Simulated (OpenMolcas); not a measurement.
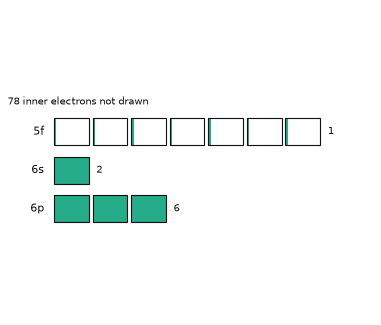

*The outer shells of the leading configuration of the lowest level: a box for each of the 2l + 1 orbitals, shaded by the share of the shell that is filled, with the electron count at the right.*

## Multiconfigurational calculation for Pa⁴⁺ complex

Pa⁴⁺ with 6 ligands (F; octahedron, 2.21 Å), neutralised by 6 outer point charges of +0.33 e, whose field is part of the energies. Computed at this level: state-averaged SS-CASPT2, IPEA shift 0.25, imaginary shift 0.1 hartree, closed shells 6s 6p of the metal and the valence shells of the ligands correlated, active space 1 electron in the shell 5f, basis ANO-RCC-VDZP on the metal and ANO-RCC-VDZP on the ligands, DKH2 scalar Hamiltonian, spin-orbit coupling by RASSI with atomic mean-field integrals (OpenMolcas).

Results in brief:

| quantity | value |
| --- | --- |
| outcome | converged; degenerate states are split by up to 313 cm⁻¹ |
| energy of the lowest spin-free term | −27777.72055 hartree |
| energy of the lowest spin-orbit level | −27777.73089 hartree |
| CASPT2 correlation energy | −1.5428 hartree |
| largest spread among components of a term | 313.0 cm⁻¹ |
| lowest reference weight | 0.709 |
| hardware | 1 thread of Arm Neoverse V1, 24 GiB of memory available, shared host |
| wall time | 28 s |

Notes:

The components of ²T1, which symmetry makes degenerate, are split by 313 cm⁻¹ in CASPT2, and those of 1 more by over 50 cm⁻¹. This is an artefact; the levels of such states rest on averages and are uncertain by about as much. To bear in mind: covalent bonds, ligand orbitals missing from the active space; distances are set from ionic radii, not optimised.

Input:
```
&GATEWAY
Coord
7

Pa 0.0 0.0 0.0
F 2.210000 0.000000 0.000000
F 0.000000 2.210000 0.000000
F -2.210000 0.000000 0.000000
F 0.000000 -2.210000 0.000000
F 0.000000 0.000000 2.210000
F 0.000000 0.000000 -2.210000
Basis=Pa.ANO-RCC-VDZP,F.ANO-RCC-VDZP
Group=XYZ
NoMove
AngMom=0.0 0.0 0.0
AMFI
RICD
XField
3 Angstrom 0
4.810000 0.000000 0.000000 0.333333
0.000000 4.810000 0.000000 0.333333
0.000000 0.000000 4.810000 0.333333
&SEWARD
&RASSCF
FileOrb=start.orb
Symmetry=2
Spin=2
nActEl=1 0 0
Inactive=36 37
Ras2=0 7
CIRoot=7 7 1
SDav=7
CIMx=300
Iter=150 100
PrWF=0.3
OrbListing=Nothing
MaxOrb=0
LevShft=1.0
>>> COPY $Project.JobIph JOB001
&RASSI
NrOfJobIphs=1 7
1 2 3 4 5 6 7
IphNames
JOB001
EJob
SpinOrbit
DIPRint=1.0
SOCoupling=1000.0
Subsets=2
Property=9
'ANGMOM' 1 'ANGMOM' 2 'ANGMOM' 3 'MLTPL  1' 1 'MLTPL  1' 2 'MLTPL  1' 3
'AMFI' 1 'AMFI' 2 'AMFI' 3
SOProperty=3
'ANGMOM' 1 'ANGMOM' 2 'ANGMOM' 3
>>> COPY JOB001 $Project.JobIph
&CASPT2
Multistate=7 1 2 3 4 5 6 7
NoMult
Frozen=23 22
IPEA=0.25
Imaginary=0.1
MaxIter=60
WThr=0.0 0.3 0.05
PrWF=0.5
NoMix
```

The file start.orb holds starting orbitals from an earlier step. A driver script formed the levels outside the program, from RASSI's spin-orbit matrix and the CASPT2 energies (for multi-state variants, the effective Hamiltonian), averaged over the components of each term or state. The log and the time are those of the CASPT2 step.

Run as:
```bash
OMP_NUM_THREADS=1 MOLCAS_MEM=2457 MOLCAS_PROJECT=a pymolcas a.inp > a.log  # once for each step of the input, in one work folder
```

Log (extracts):
```
--- CASPT2 ---
Orbital specifications:
      -----------------------

      Symmetry species                           1   2
                                                ag  au
      Frozen orbitals                           23  22
      Inactive orbitals                         13  15
      Active orbitals                            0   7
      Secondary orbitals                        48  40
      Deleted orbitals                           0   0
      Number of basis functions                 84  84
Type of calculation                        SS-CASPT2
      Fock operator                              state-specific
      IPEA shift                                 0.25
      Real shift                                 0.00
      Imaginary shift                            0.10
      The input orbitals will be transformed to quasi-canonical
Reference energy:      -27776.1777323453
      E2 (Non-variational):      -1.5415116734
      Shift correction:          -0.0013069065
      E2 (Variational):          -1.5428185800
      Total energy:          -27777.7205509252
      Residual norm:              0.0000003181
      Reference weight:           0.70945
      Contributions to the CASPT2 correlation energy
      Active & Virtual Only:          0.0000000001
      One Inactive Excited:          -0.0418798884
      Two Inactive Excited:          -1.4996317851
Reference energy:      -27776.1661922752
      E2 (Non-variational):      -1.5422836482
      Shift correction:          -0.0013192670
      E2 (Variational):          -1.5436029151
      Total energy:          -27777.7097951903
      Residual norm:              0.0000006981
      Reference weight:           0.70895
      Contributions to the CASPT2 correlation energy
      Active & Virtual Only:          0.0000000001
      One Inactive Excited:          -0.0448216659
      Two Inactive Excited:          -1.4974619825
::    CASPT2 Root  1     Total energy: -27777.72055093
::    CASPT2 Root  2     Total energy: -27777.70979519
::    CASPT2 Root  3     Total energy: -27777.70977468
::    CASPT2 Root  4     Total energy: -27777.70951218
::    CASPT2 Root  5     Total energy: -27777.68762987
::    CASPT2 Root  6     Total energy: -27777.68762977
::    CASPT2 Root  7     Total energy: -27777.68620368
```

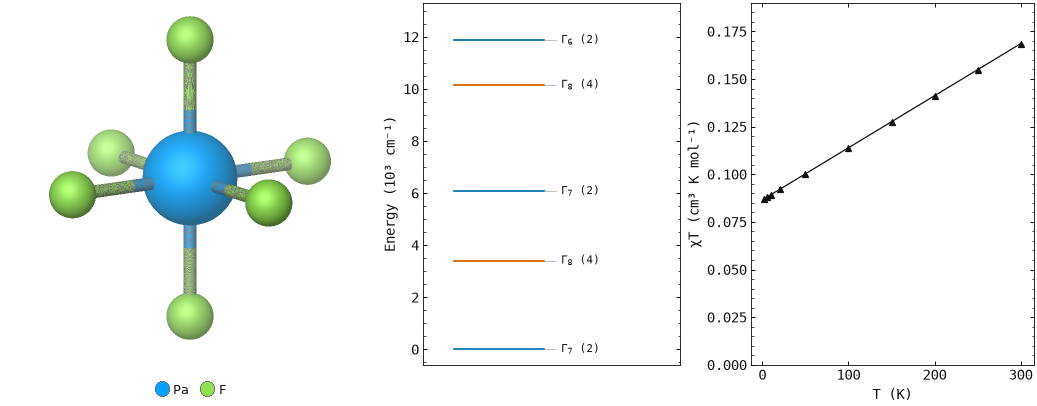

*Pa⁴⁺ (5f) with 6 ligands, F⁻, at 2.21 Å (arrangement: octahedron, Oh), neutralised by outer point charges of +0.33 e, and its levels and susceptibility. Labels give the representation in O, Td, D4 or D3 as the site allows (double group for half-integer spin) where it could be assigned and, in brackets, the degeneracy; spin-free states, where drawn, share the zero of the spin-orbit levels. Powder susceptibility by Van Vleck's formula.*

The ground level is Γ₇, a Kramers doublet, 100 % from states of spin multiplicity 2, effective J = 2.62, with |mJ| = 3/2 the largest share (81 %). Its principal g values are 0.96, 0.96 and 0.96, isotropic. The next level lies at 3,400 cm⁻¹ (Γ₈). The lowest J multiplet spreads over 3,400 cm⁻¹. χT is 0.0871 cm³ K mol⁻¹ at 2 K and 0.169 at 300 K, an effective moment of 1.16 μB.
